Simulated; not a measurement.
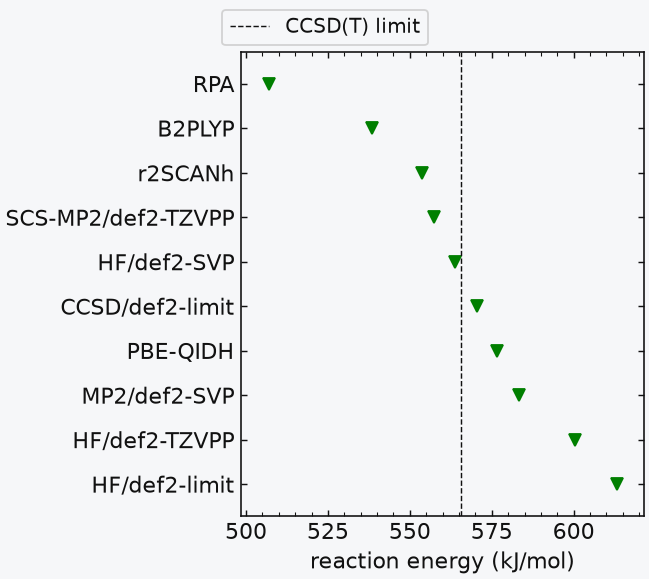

Electronic reaction energy of SnF₄ ([F][Sn]([F])([F])[F]) → F₂ (FF) + SnF₂ ([F][Sn][F]) [singlet] (SMILES in brackets) at several levels (functionals in def2-TZVPP unless a basis is named), isolated molecules at PBE0-D4 triple-zeta geometries, minima by their frequencies, no zero-point or thermal terms. The line is frozen-core CCSD(T) at the basis limit (MP2 extrapolated from triple and quadruple zeta, plus CCSD(T) less MP2 in a smaller set). RPA, B2PLYP and PBE-QIDH hold a correlation term that converges slowly with the basis, so part of the distance to the limit is basis error. No dispersion term is added to B2PLYP and PBE-QIDH. The distance of SCS-MP2/def2-TZVPP, HF/def2-SVP and MP2/def2-SVP to the limit includes basis error. Core potentials past Kr. The limit lies 15.5 kJ/mol from CCSD(T)/def2-TZVPP, so the line itself is uncertain by a part of that.

Question: What range do the values span, the line included?

Answer: From 506.9 kJ/mol (RPA) to 613.1 kJ/mol (HF/def2-limit).

Question: Which level comes closest to the line (CCSD(T) limit), and which misses most?

Answer: Closest HF/def2-SVP (563.7 kJ/mol), against 565.5 kJ/mol; farthest RPA (506.9 kJ/mol).

Caveats: outer-core shells are correlated without core-valence functions, which makes the correlated values less sure; spin-orbit coupling is left out, and with Sn it can shift these values.
